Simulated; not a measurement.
# States layer by layer in three layers of Ga₂Se₂

The density of states of three layers of Ga₂Se₂, projected onto the atoms of each layer (r²SCAN-D4, 12 × 12 k-points in the plane). Symbols along the top name the layers, the dashed line is the valence edge. The brightest or darkest 1 % of values share one colour.

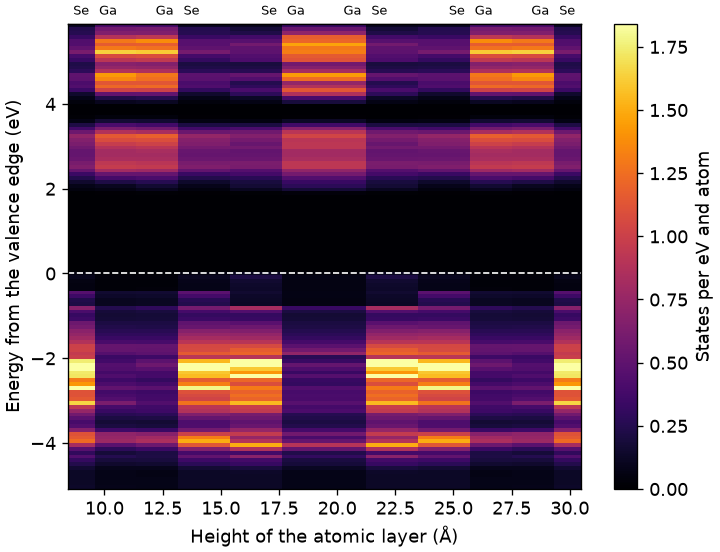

On this mesh of k-points the gap is 1.86 eV, and no layer has states in it. In the top 1 eV of the valence band the Se layers at 9.0, 13.7, 25.1 and 29.9 Å have the most states per atom (0.25 per eV), in the lowest 1 eV of the conduction band the Ga layers at 12.6, 18.2, 20.7 and 26.3 Å (0.55). Whether such a sheet can be made isn't tested here.

Unless a measurement is named, the values are calculated.

Measured cost: 1.9 min on 4 threads of Intel Xeon Platinum 8375C at 2.90GHz (Ice Lake), shared host (SCF, bands and DOS, r2SCAN-D4, GaSe, 12 atoms, k-mesh 12×12×1, cutoff 500 eV).
